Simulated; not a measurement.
**Run report: Ru3Se, geometry relaxation (part 1 of 3)**

System: Ru3Se (Fm-3m, 4 atoms in the cell).
Method: DFT PBE, scalar-relativistic, plane waves, PAW, spin-polarised.

The structure was made by swapping elements on the sites of another compound; it need not be a known phase. It belongs to a series of runs on one base structure; here: BiF3 (D0_3) type (Fm-3m, No. 225). Figures and captions count atoms from 1; the log counts them from 0 in places.

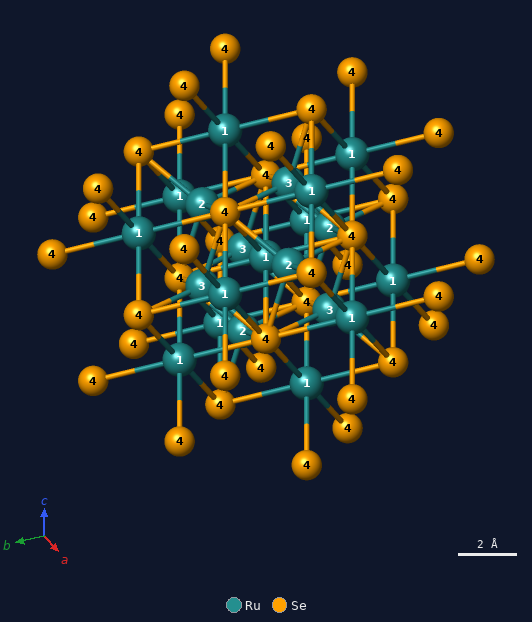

**Figure 1.** The starting structure (ball-and-stick view of the cell 4 times as large as that of the calculation, set on its symmetry axes, seen at an oblique angle; bonded neighbours outside the cell are drawn too; atoms are numbered from 1 in the order of the input).

## Input
```yaml
crystal:
  lattice:
    - [0.0, 3.3365579865, 3.3365579865]
    - [3.3365579865, 0.0, 3.3365579865]
    - [3.3365579865, 3.3365579865, 0.0]
  atoms:
    - { symbol: Ru, position: [0.5, 0.5, 0.5], spin: 1.36 }
    - { symbol: Ru, position: [0.25, 0.25, 0.25], spin: 1.09 }
    - { symbol: Ru, position: [0.75, 0.75, 0.75], spin: 1.09 }
    - { symbol: Se, position: [0.0, 0.0, 0.0] }
basis:
  ecutwfc: 420
kpoints:
  mp_grid: { grid: [4, 4, 4] }
hamiltonian:
  xc: pbe
scf:
  occupations: { method: gaussian, width: 0.1 }
  lower_state_search: "off"
output:
  forces: true
  stress: true
  eigenvalues: true
  populations: true
magnetization:
  spin_polarized: true
relax:
  adjacent_minimum: "off"
  f_tol: 0.04
  max_steps: 70
  cell: { stress_tol: 0.4 }
```

Machine: 1 thread of Intel Xeon @ 2.50GHz (Skylake/Cascade Lake), 192 GiB of memory available, shared host.

Launched with:
```bash
dft run input.yaml --threads 1 --pin off --max-ram 2560MiB --backend cpu --events-out ev --progress --plain --runs-dir out
```

## Output
```
Engine: dft, x86_64-unknown-linux-gnu
Pseudopotentials: kind: paw
Pseudopotential: Ru, paw, valence charge 16, recommended cutoff 420 eV (normal), Ru.paw
Pseudopotential: Se, paw, valence charge 16, recommended cutoff 420 eV (normal), Se.paw
Functional definition: PBE
  parameter kappa = 0.804
  parameter beta = 0.06672455060314922
  exchange = pbe_x(kappa = kappa, mu = beta*pi^2/3)
  correlation = pbe_c(beta = beta)
Crystal: 4 atoms, lattice volume = 74.289 Å³
Basis set: ecut = 420 eV, 1459 PW (Γ), exchange–correlation on 64×64×64 points (8 copies of the dense FFT grid, shifted against one another)
Bands: 41, of which v1, the nominal top of the filled ones, is band 32 counted from 1 (31 counted from 0)
Symmetry: 48 space group operations
Space group: Fm-3m (ITA 225), of the structure as read, at distance tolerance 4.2e-5 Å
Magnetic group: BNS 225.116 (UNI 1618), of the structure as read, at distance tolerance 4.2e-5 Å
k-points: 8 of 64
Non-local potential: Ru, projectors of the file, l = 0: 3, l = 1: 2, l = 2: 2, l = 3: 1
Non-local potential: Se, projectors of the file, l = 0: 2, l = 1: 2, l = 2: 3, l = 3: 1
PAW form: soft (Blöchl's): semilocal exchange-correlation on the pseudo side does not see the compensation charge
PAW one-centre angular grid: Ru, 590 points (default); XC on 64 Gauss nodes
PAW one-centre angular grid: Se, 590 points (default); XC on 64 Gauss nodes
Initial density: superposition of atomic densities (chi_scale 0.1, normalization cell)
Starting moments: Σ|m| = 3.54 μB on 3 of 4 sites
Initial wavefunctions: pseudopotential atomic-orbital guess
Functional: x = pbe(κ = 0.804, μ = 0.2195149727645171), c = pbe(β = 0.06672455060314922)
SCF iter   1: F=—  HF=-23102.086951 eV  |F-HF|=—  |Δ(HF+E_count)|=         —  Δρ=5.94e-2 (↑5.94e-2 ↓2.93e-2)  dr2=4.92e0  dr2_m=5.47e-1  M=2.213 μB ∫|m|=2.247 μB  β_m=0.30  ethr=3.10e-3  ⟨swp⟩=5.0  Hψ=2064  notcnv=0
preconditioner: auto → Kerker (q_TF=auto, 2.661 Å⁻¹)  [metal: Δε(μ)=0.013 eV  Ē_g=6.101 eV  σ=0.100 eV  W_gap=0.08  n_scr=14 (ndim 8)  ℏωp=23.6 eV  f_vac=0.000  D(μ)=5.73/eV (n_scr^D=58)]
spin=Collinear: Kerker preconditioning applied to the charge; magnetization (m = ρ↑ − ρ↓) channel mixes plain (no charge-response kernel on spin).
SCF iter   2: F=—  HF=-23101.473858 eV  |F-HF|=—  |Δ(HF+E_count)|=   6.13e-1  Δρ=3.43e-2 (↑3.43e-2 ↓2.12e-2)  dr2=1.60e0  dr2_m=2.12e-1  M=2.573 μB ∫|m|=2.600 μB  β_m=0.30  ethr=3.10e-3  ⟨swp⟩=2.1  Hψ=924  notcnv=0  defer=32
SCF iter   3: F=—  HF=-23101.266661 eV  |F-HF|=—  |Δ(HF+E_count)|=   2.07e-1  Δρ=2.12e-2 (↑2.12e-2 ↓1.77e-2)  dr2=7.14e-1  dr2_m=1.32e-1  M=2.392 μB ∫|m|=2.439 μB  β_m=0.30  ethr=2.50e-3  ⟨swp⟩=2.0  Hψ=825  notcnv=0  defer=32
SCF iter   4: F=—  HF=-23101.189047 eV  |F-HF|=—  |Δ(HF+E_count)|=   7.76e-2  Δρ=1.26e-2 (↑9.85e-3 ↓1.26e-2)  dr2=1.29e-1  dr2_m=5.82e-2  M=2.547 μB ∫|m|=2.586 μB  β_m=0.30  ethr=1.12e-3  ⟨swp⟩=2.1  Hψ=893  notcnv=0  defer=32
SCF iter   5: F=—  HF=-23101.191090 eV  |F-HF|=—  |Δ(HF+E_count)|=   2.04e-3  Δρ=7.73e-3 (↑6.85e-3 ↓7.73e-3)  dr2=3.45e-3  dr2_m=3.45e-2  M=2.545 μB ∫|m|=2.587 μB  β_m=0.30  ethr=2.02e-4  ⟨swp⟩=2.0  Hψ=989  notcnv=0  defer=32
SCF iter   6: F=—  HF=-23101.201336 eV  |F-HF|=—  |Δ(HF+E_count)|=   1.02e-2  Δρ=5.74e-3 (↑5.37e-3 ↓5.74e-3)  dr2=1.24e-3  dr2_m=2.02e-2  M=2.549 μB ∫|m|=2.594 μB  β_m=1.00  ethr=5.40e-6  ⟨swp⟩=2.1  Hψ=1081  notcnv=0  defer=32
SCF iter   7: F=—  HF=-23101.215372 eV  |F-HF|=—  |Δ(HF+E_count)|=   1.40e-2  Δρ=1.61e-3 (↑1.47e-3 ↓1.61e-3)  dr2=1.41e-4  dr2_m=1.54e-3  M=2.590 μB ∫|m|=2.646 μB  β_m=1.00  ethr=1.93e-6  ⟨swp⟩=2.0  Hψ=1148  notcnv=0  defer=32
SCF iter   8: F=—  HF=-23101.216994 eV  |F-HF|=—  |Δ(HF+E_count)|=   1.62e-3  Δρ=7.83e-4 (↑7.11e-4 ↓7.83e-4)  dr2=8.49e-5  dr2_m=3.57e-4  M=2.624 μB ∫|m|=2.683 μB  β_m=1.00  ethr=2.21e-7  ⟨swp⟩=2.0  Hψ=1168  notcnv=0  defer=32
SCF iter   9: F=—  HF=-23101.217981 eV  |F-HF|=—  |Δ(HF+E_count)|=   9.87e-4  Δρ=4.01e-4 (↑3.48e-4 ↓4.01e-4)  dr2=2.15e-5  dr2_m=8.98e-5  M=2.643 μB ∫|m|=2.703 μB  β_m=1.00  ethr=1.33e-7  ⟨swp⟩=2.0  Hψ=1149  notcnv=0  defer=32
SCF iter  10: F=—  HF=-23101.218634 eV  |F-HF|=—  |Δ(HF+E_count)|=   6.53e-4  Δρ=2.85e-4 (↑2.85e-4 ↓2.40e-4)  dr2=3.27e-5  dr2_m=4.28e-5  M=2.657 μB ∫|m|=2.717 μB  β_m=0.30  ethr=3.36e-8  ⟨swp⟩=2.0  Hψ=1147  notcnv=0  defer=32
Mixer restart at iter 10: flushing history
spin-set hold released at iteration 10 (site moments contracting): the magnetisation degrees of freedom join the quasi-Newton model from the next iteration; the mixer history was flushed
SCF iter  11: F=—  HF=-23101.219072 eV  |F-HF|=—  |Δ(HF+E_count)|=   4.38e-4  Δρ=2.39e-4 (↑2.22e-4 ↓2.39e-4)  dr2=7.53e-6  dr2_m=3.54e-5  M=2.659 μB ∫|m|=2.719 μB  β_m=0.65  ethr=3.36e-8  ⟨swp⟩=2.0  Hψ=1137  notcnv=0  defer=32
SCF iter  12: F=—  HF=-23101.219560 eV  |F-HF|=—  |Δ(HF+E_count)|=   4.89e-4  Δρ=5.15e-4 (↑5.15e-4 ↓4.40e-4)  dr2=7.68e-4  dr2_m=6.75e-5  M=2.677 μB ∫|m|=2.737 μB  β_m=0.43  ethr=1.18e-8  ⟨swp⟩=3.0  Hψ=1265  notcnv=0  defer=32  recentre
SCF iter  13: F=—  HF=-23101.219536 eV  |F-HF|=—  |Δ(HF+E_count)|=   2.46e-5  Δρ=1.86e-4 (↑1.86e-4 ↓1.83e-4)  dr2=6.29e-7  dr2_m=2.30e-5  M=2.672 μB ∫|m|=2.733 μB  β_m=0.80  ethr=1.18e-8  ⟨swp⟩=2.0  Hψ=1142  notcnv=0  defer=32
SCF iter  14: F=—  HF=-23101.219586 eV  |F-HF|=—  |Δ(HF+E_count)|=   5.00e-5  Δρ=4.63e-5 (↑4.45e-5 ↓4.63e-5)  dr2=1.96e-6  dr2_m=1.18e-6  M=2.691 μB ∫|m|=2.753 μB  β_m=0.90  ethr=9.83e-10  ⟨swp⟩=3.1  Hψ=1632  notcnv=0  defer=32
SCF iter  15: F=—  HF=-23101.219586 eV  |F-HF|=—  |Δ(HF+E_count)|=   5.59e-7  Δρ=2.37e-5 (↑1.40e-5 ↓2.37e-5)  dr2=5.82e-7  dr2_m=1.92e-7  M=2.693 μB ∫|m|=2.755 μB  β_m=0.95  ethr=9.83e-10  ⟨swp⟩=2.0  Hψ=1086  notcnv=0  defer=32
SCF iter  16: F=—  HF=-23101.219586 eV  |F-HF|=—  |Δ(HF+E_count)|=   7.16e-8  Δρ=1.13e-5 (↑4.46e-6 ↓1.13e-5)  dr2=1.53e-7  dr2_m=3.37e-8  M=2.694 μB ∫|m|=2.756 μB  β_m=0.86  ethr=9.09e-10  ⟨swp⟩=2.1  Hψ=1003  notcnv=0  defer=32
iter 17 did not close the SCF: its close was put off for a magnetic moment that had not settled (scf_convergence_deferred on its scf_iter line)
SCF iter  17: F=-23101.219586 eV  HF=-23101.219586 eV  |F-HF|=2.34e-8  |Δ(HF+E_count)|=   2.89e-8  Δρ=4.82e-6 (↑3.33e-6 ↓4.82e-6)  dr2=2.99e-8  dr2_m=8.02e-9  M=2.694 μB ∫|m|=2.756 μB  β_m=0.93  ethr=1.56e-10  ⟨swp⟩=7.8  Hψ=2182  notcnv=0
SCF iter  18: F=-23101.219586 eV  HF=-23101.219586 eV  |F-HF|=4.53e-9  |Δ(HF+E_count)|=   3.17e-9  Δρ=2.53e-6 (↑8.98e-7 ↓2.53e-6)  dr2=6.14e-9  dr2_m=1.75e-9  M=2.694 μB ∫|m|=2.756 μB  ethr=4.67e-11  ⟨swp⟩=2.0  Hψ=1875  notcnv=0
SCF 1 converged in 18 iterations: F = -23101.219586 eV  dr2 = 6.14e-9
  greatest PAW one-centre occupation: 1.000 electrons in one spin orbital (limit 2), on the Se atom at site 3 (counted from 0), in its partial waves of l = 2
relax step   1: F+E_penalty+E_count = -23101.21958612 eV  Δ(F+E_penalty+E_count) = +0.000e0 eV  max|allowed force component| = 1.850e-17 eV/Å  Δτ_max = 0.0000 Å  P = -27.643 GPa  Ω = 74.289 Å³  (18 SCF iters, dr2 threshold 1.00e-7 eV, accepted)
Crystal: 4 atoms, lattice volume = 63.946 Å³
Basis set: ecut = 420 eV, 1243 PW (Γ), exchange–correlation on 64×64×64 points (8 copies of the dense FFT grid, shifted against one another)
Initial density: handed on by an earlier stage of this run
Starting moments: Σ|m| = 3.54 μB on 3 of 4 sites; this step starts from the density that it was given
Initial wavefunctions: those handed on with the density
iter 1 solved again at ethr=3.67e-4 eV; its pass at ethr=3.10e-3 eV (dr2=2.35e-1 eV) is discarded
SCF iter   1: F=—  HF=-23102.696001 eV  |F-HF|=—  |Δ(HF+E_count)|=         —  Δρ=1.43e-2 (↑1.43e-2 ↓1.04e-2)  dr2=2.36e-1  dr2_m=5.76e-2  M=2.174 μB ∫|m|=2.244 μB  β_m=0.30  ethr=3.67e-4  ⟨swp⟩=1.0  Hψ=2893  notcnv=0
preconditioner: auto → Kerker (q_TF=auto, 2.729 Å⁻¹)  [metal: Δε(μ)=0.018 eV  Ē_g=7.051 eV  σ=0.100 eV  W_gap=0.10  n_scr=14 (ndim 8)  ℏωp=25.4 eV  f_vac=0.000  D(μ)=2.56/eV (n_scr^D=14)]
spin=Collinear: Kerker preconditioning applied to the charge; magnetization (m = ρ↑ − ρ↓) channel mixes plain (no charge-response kernel on spin).
SCF iter   2: F=—  HF=-23102.683848 eV  |F-HF|=—  |Δ(HF+E_count)|=   1.22e-2  Δρ=8.79e-3 (↑8.79e-3 ↓5.80e-3)  dr2=2.62e-2  dr2_m=2.46e-2  M=2.212 μB ∫|m|=2.274 μB  β_m=0.36  ethr=3.67e-4  ⟨swp⟩=2.0  Hψ=712  notcnv=0
SCF iter   3: F=—  HF=-23102.686366 eV  |F-HF|=—  |Δ(HF+E_count)|=   2.52e-3  Δρ=6.11e-3 (↑6.11e-3 ↓4.61e-3)  dr2=1.22e-2  dr2_m=1.38e-2  M=2.170 μB ∫|m|=2.231 μB  β_m=0.54  ethr=4.09e-5  ⟨swp⟩=1.2  Hψ=671  notcnv=0
SCF iter   4: F=—  HF=-23102.690402 eV  |F-HF|=—  |Δ(HF+E_count)|=   4.04e-3  Δρ=1.78e-3 (↑1.78e-3 ↓1.32e-3)  dr2=7.68e-4  dr2_m=1.21e-3  M=2.120 μB ∫|m|=2.173 μB  β_m=0.70  ethr=1.90e-5  ⟨swp⟩=2.1  Hψ=826  notcnv=0
SCF iter   5: F=—  HF=-23102.690942 eV  |F-HF|=—  |Δ(HF+E_count)|=   5.40e-4  Δρ=3.10e-4 (↑2.53e-4 ↓3.10e-4)  dr2=3.55e-5  dr2_m=3.36e-5  M=2.090 μB ∫|m|=2.139 μB  β_m=0.85  ethr=1.20e-6  ⟨swp⟩=2.0  Hψ=1089  notcnv=0
SCF iter   6: F=—  HF=-23102.690980 eV  |F-HF|=—  |Δ(HF+E_count)|=   3.85e-5  Δρ=9.84e-5 (↑9.11e-5 ↓9.84e-5)  dr2=5.51e-6  dr2_m=3.81e-6  M=2.085 μB ∫|m|=2.132 μB  β_m=0.82  ethr=5.55e-8  ⟨swp⟩=2.0  Hψ=1152  notcnv=0
SCF iter   7: F=—  HF=-23102.690981 eV  |F-HF|=—  |Δ(HF+E_count)|=   9.68e-7  Δρ=2.50e-5 (↑2.50e-5 ↓2.19e-5)  dr2=7.94e-7  dr2_m=1.37e-7  M=2.082 μB ∫|m|=2.130 μB  β_m=0.91  ethr=8.61e-9  ⟨swp⟩=2.0  Hψ=1145  notcnv=0
iter 8 did not close the SCF: its close was put off for a magnetic moment that had not settled (scf_convergence_deferred on its scf_iter line)
SCF iter   8: F=-23102.690981 eV  HF=-23102.690982 eV  |F-HF|=5.75e-8  |Δ(HF+E_count)|=   7.48e-8  Δρ=9.89e-6 (↑7.38e-6 ↓9.89e-6)  dr2=8.58e-8  dr2_m=2.94e-8  M=2.082 μB ∫|m|=2.129 μB  β_m=0.96  ethr=6.25e-10  ⟨swp⟩=5.2  Hψ=2410  notcnv=0
iter 9 did not close the SCF: its close was put off until two iterations running show no level that it waits for move by more than its bar (scf_convergence_deferred on its scf_iter line)
SCF iter   9: F=-23102.690982 eV  HF=-23102.690982 eV  |F-HF|=4.40e-10  |Δ(HF+E_count)|=   1.44e-8  Δρ=2.01e-6 (↑2.01e-6 ↓1.31e-6)  dr2=1.58e-9  dr2_m=1.41e-9  M=2.082 μB ∫|m|=2.129 μB  β_m=0.98  ethr=1.34e-10  ⟨swp⟩=2.0  Hψ=1942  notcnv=0
SCF iter  10: F=-23102.690982 eV  HF=-23102.690982 eV  |F-HF|=1.46e-11  |Δ(HF+E_count)|=   1.24e-9  Δρ=4.71e-7 (↑2.65e-7 ↓4.71e-7)  dr2=6.55e-11  dr2_m=7.23e-11  M=2.082 μB ∫|m|=2.129 μB  ethr=2.47e-12  ⟨swp⟩=1.0  Hψ=1743  notcnv=0
SCF 2 converged in 10 iterations: F = -23102.690982 eV  dr2 = 6.55e-11
relax step   2: F+E_penalty+E_count = -23102.69098154 eV  Δ(F+E_penalty+E_count) = -1.471e0 eV  max|allowed force component| = 6.708e-17 eV/Å  Δτ_max = 0.0000 Å  P = -15.017 GPa  Ω = 63.946 Å³  energy of the carried Pulay correction = +2.389e-3 eV  (10 SCF iters, dr2 threshold 4.00e-7 eV, accepted)
Crystal: 4 atoms, lattice volume = 54.903 Å³
Basis set: ecut = 420 eV, 1067 PW (Γ), exchange–correlation on 64×64×64 points (8 copies of the dense FFT grid, shifted against one another)
iter 1 solved again at ethr=2.91e-4 eV; its pass at ethr=3.10e-3 eV (dr2=1.86e-1 eV) is discarded
SCF iter   1: F=—  HF=-23102.775145 eV  |F-HF|=—  |Δ(HF+E_count)|=         —  Δρ=1.29e-2 (↑1.29e-2 ↓9.00e-3)  dr2=1.86e-1  dr2_m=3.46e-2  M=1.802 μB ∫|m|=1.834 μB  β_m=0.30  ethr=2.91e-4  ⟨swp⟩=1.0  Hψ=3350  notcnv=0
preconditioner: auto → Kerker (q_TF=auto, 2.799 Å⁻¹)  [metal: Δε(μ)=0.046 eV  Ē_g=8.214 eV  σ=0.100 eV  W_gap=0.25  n_scr=14 (ndim 8)  ℏωp=27.4 eV  f_vac=0.000  D(μ)=4.32/eV (n_scr^D=58)]
spin=Collinear: Kerker preconditioning applied to the charge; magnetization (m = ρ↑ − ρ↓) channel mixes plain (no charge-response kernel on spin).
SCF iter   2: F=—  HF=-23102.763461 eV  |F-HF|=—  |Δ(HF+E_count)|=   1.17e-2  Δρ=6.38e-3 (↑6.38e-3 ↓4.07e-3)  dr2=1.10e-2  dr2_m=1.02e-2  M=1.885 μB ∫|m|=1.912 μB  β_m=0.34  ethr=2.90e-4  ⟨swp⟩=1.9  Hψ=691  notcnv=0
SCF iter   3: F=—  HF=-23102.765494 eV  |F-HF|=—  |Δ(HF+E_count)|=   2.03e-3  Δρ=4.65e-3 (↑4.65e-3 ↓3.22e-3)  dr2=5.41e-3  dr2_m=6.07e-3  M=1.853 μB ∫|m|=1.879 μB  β_m=0.55  ethr=1.73e-5  ⟨swp⟩=1.4  Hψ=669  notcnv=0
SCF iter   4: F=—  HF=-23102.768535 eV  |F-HF|=—  |Δ(HF+E_count)|=   3.04e-3  Δρ=1.56e-3 (↑1.56e-3 ↓1.16e-3)  dr2=3.34e-4  dr2_m=8.23e-4  M=1.794 μB ∫|m|=1.819 μB  β_m=0.73  ethr=8.45e-6  ⟨swp⟩=2.4  Hψ=1031  notcnv=0
SCF iter   5: F=—  HF=-23102.769112 eV  |F-HF|=—  |Δ(HF+E_count)|=   5.77e-4  Δρ=6.69e-4 (↑6.69e-4 ↓5.58e-4)  dr2=2.39e-4  dr2_m=1.49e-4  M=1.747 μB ∫|m|=1.770 μB  β_m=0.87  ethr=5.22e-7  ⟨swp⟩=2.1  Hψ=1124  notcnv=0
SCF iter   6: F=—  HF=-23102.769262 eV  |F-HF|=—  |Δ(HF+E_count)|=   1.50e-4  Δρ=2.31e-4 (↑2.31e-4 ↓1.99e-4)  dr2=2.49e-5  dr2_m=1.80e-5  M=1.724 μB ∫|m|=1.746 μB  β_m=0.85  ethr=3.73e-7  ⟨swp⟩=2.0  Hψ=1116  notcnv=0
SCF iter   7: F=—  HF=-23102.769270 eV  |F-HF|=—  |Δ(HF+E_count)|=   8.44e-6  Δρ=6.40e-5 (↑5.48e-5 ↓6.40e-5)  dr2=1.10e-5  dr2_m=1.27e-7  M=1.713 μB ∫|m|=1.734 μB  β_m=0.93  ethr=3.89e-8  ⟨swp⟩=2.0  Hψ=1173  notcnv=0
SCF iter   8: F=—  HF=-23102.769270 eV  |F-HF|=—  |Δ(HF+E_count)|=   4.79e-7  Δρ=2.37e-5 (↑2.37e-5 ↓1.40e-5)  dr2=6.62e-7  dr2_m=7.66e-8  M=1.711 μB ∫|m|=1.731 μB  β_m=0.96  ethr=1.72e-8  ⟨swp⟩=1.0  Hψ=656  notcnv=0
SCF iter   9: F=-23102.769270 eV  HF=-23102.769270 eV  |F-HF|=3.04e-9  |Δ(HF+E_count)|=   2.57e-8  Δρ=3.25e-6 (↑3.25e-6 ↓2.19e-6)  dr2=6.77e-9  dr2_m=2.09e-9  M=1.711 μB ∫|m|=1.731 μB  ethr=6.25e-10  ⟨swp⟩=4.2  Hψ=2111  notcnv=0
SCF 3 converged in 9 iterations: F = -23102.769270 eV  dr2 = 6.77e-9
relax step   3: F+E_penalty+E_count = -23102.76926966 eV  Δ(F+E_penalty+E_count) = -7.829e-2 eV  max|allowed force component| = 1.897e-16 eV/Å  Δτ_max = 0.0000 Å  P = +17.147 GPa  Ω = 54.903 Å³  energy of the carried Pulay correction = +4.791e-3 eV  (9 SCF iters, dr2 threshold 4.00e-7 eV, accepted)
Crystal: 4 atoms, lattice volume = 59.380 Å³
Basis set: ecut = 420 eV, 1211 PW (Γ), exchange–correlation on 64×64×64 points (8 copies of the dense FFT grid, shifted against one another)
iter 1 solved again at ethr=1.52e-4 eV; its pass at ethr=3.10e-3 eV (dr2=9.72e-2 eV) is discarded
```

The PBE cell relaxation behind this (4 atoms in its input) took 32 s on one thread of Intel Xeon Platinum 8259CL (Skylake/Cascade Lake). The machine was shared, so the time is rough. The program was a development build.
